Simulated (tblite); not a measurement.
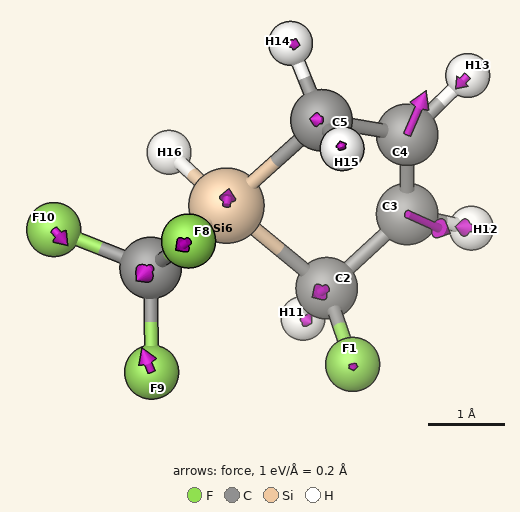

Starting geometry of C5H6F4Si with the computed forces as purple arrows. Style: ball-and-stick. Shown at a tilt.

All numbers below come from tblite 0.8.0, GFN2-xTB geometry optimisation, gas phase. 

> Is this structure relaxed? If not, where do the atoms go?

It isn't relaxed: the largest force vector, on a C atom, is 4.40 eV/Å. The final displacements have little in common with the starting forces (cosine between the two patterns 0.14). An H atom moves most after the best rigid fit: 1.00 Å. Largest moves by element: H 1.00 Å, F 0.97 Å, C 0.46 Å, Si 0.14 Å. Among the contacts that change: C–Si 1.849 → 1.951 Å, C–H 1.143 → 1.078 Å, C–Si 1.868 → 1.929 Å, C–C 1.456 → 1.503 Å. Among the angles between lasting bonds that change: C–Si–H 115.6° → 105.9°, C–Si–H 111.7° → 120.1°, F–C–H 111.7° → 104.9°. Among other motions, torsion angles change about C–Si by about 40°, C–Si by about 40°, C–Si by about 40°. Over 100 geometry steps the energy falls by 18.1 kcal/mol.

The GFN2-xTB geometry optimisation behind this (16 atoms in its input) took 1.4 s on one thread of Arm Neoverse N1, with a peak memory of 0.18 GiB. The host was shared, so the time is rough.
